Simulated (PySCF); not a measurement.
Consider C3H10NPSi.

```xyz
16

C    -1.5250    0.1279    1.1248
P    -0.9415    0.2251   -0.6220
N    -1.8446   -0.1232   -1.8461
C     0.5415    1.2833   -0.6751
C     0.7846   -0.2598   -0.7528
Si    1.7963   -1.0971    0.5958
H    -1.9389   -0.8676    1.2822
H    -2.3177    0.8630    1.2673
H    -0.7167    0.3137    1.8236
H    -2.6970    0.4188   -1.9039
H     0.9116    1.7806    0.2109
H     0.7368    1.8361   -1.5858
H     1.0104   -0.5971   -1.7603
H     3.1947   -1.1047    0.1658
H     1.6960   -0.3349    1.8462
H     1.3020   -2.4552    0.8179
```

Geometry: GFN2-xTB.

All numbers below come from PBE0/pcSseg-1, SCF density, gas phase, non-relativistic in PySCF.

Predict the electron density and electron localisation function between the atoms.

P–N (1.56 Å): ρ at the midpoint is about 1.6 e/Å³; the ELF peaks at about 0.85 between the atoms (a polar covalent bond).
C–P (1.84 Å): ρ is about 1.1 e/Å³ halfway; the ELF peaks at about 0.95 between the atoms: localised, covalent bonding.

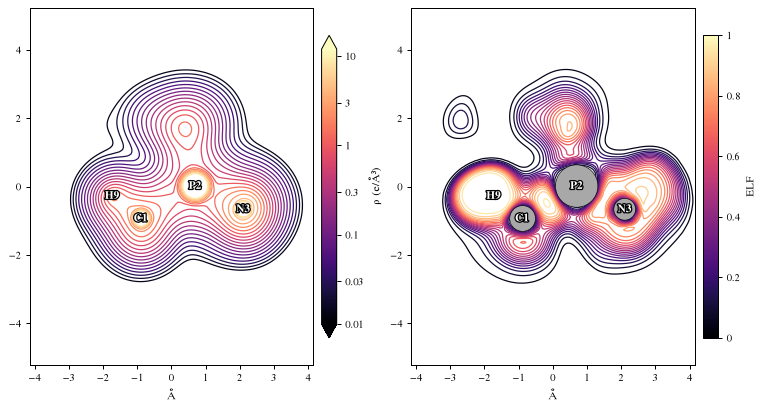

Computed electron density and electron localisation function on the plane of atoms C1, P2 and N3, in this order. Grey discs cover the atomic cores in the ELF map. 

The PBE0/pcSseg-1 NMR shielding run behind this (16 atoms in its input) took 27 s of wall time on one thread of Arm Neoverse V1, with a peak memory of 0.8 GiB. The host was shared, so the time is rough.
